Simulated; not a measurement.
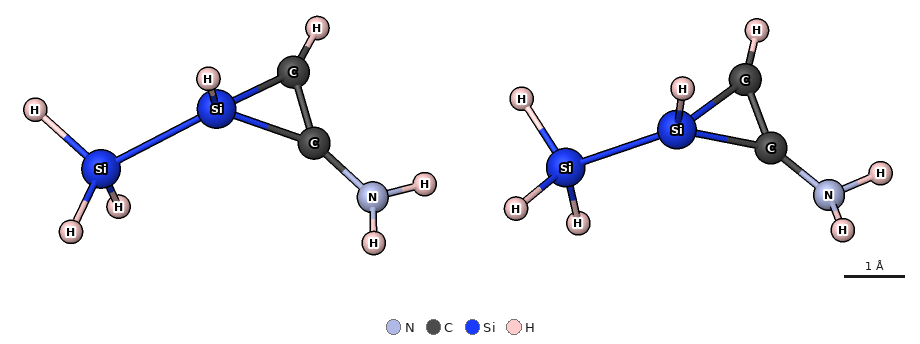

Two geometries of C2H7NSi2 (coarse preliminary run), drawn at one scale. One is the start of a relaxation, the other its converged end. The picture is a ball-and-stick view, seen face on.

Theory: RKS PBE-D4/def2-SVP. Set-up: force threshold 0.03 eV/Å; at most 200 steps.

Question: Which of the two is the end point?

Answer: The left one is the relaxed one. The start comes from a force field. After 12 geometry steps the energy has fallen by 19.7 kcal/mol. The largest force component goes from 4.5 to 0.02 eV/Å. The atom that moves furthest after the best rigid fit is an H atom (0.60 Å). By element the largest moves are H 0.60 Å, Si 0.38 Å, C 0.19 Å, N 0.13 Å. Near-neighbour distances that change, for instance: Si–Si 2.236 → 2.349 Å, C–H 1.014 → 1.099 Å, C–N 1.271 → 1.353 Å, C–C 1.298 → 1.358 Å. Bond angles that change, for instance: Si–Si–H 126.1° → 113.2°, C–Si–H 109.0° → 121.7°, C–Si–Si 110.4° → 121.8°.

The run behind this (12 atoms in its input) took 17 s (wall time) on 4 threads of Arm Neoverse V1. The command was `dft run in.yaml --threads 4 --pin off --events-out ev --progress --plain --max-ram 10444MiB`. The host was shared, so the time is rough. The program was a development build.
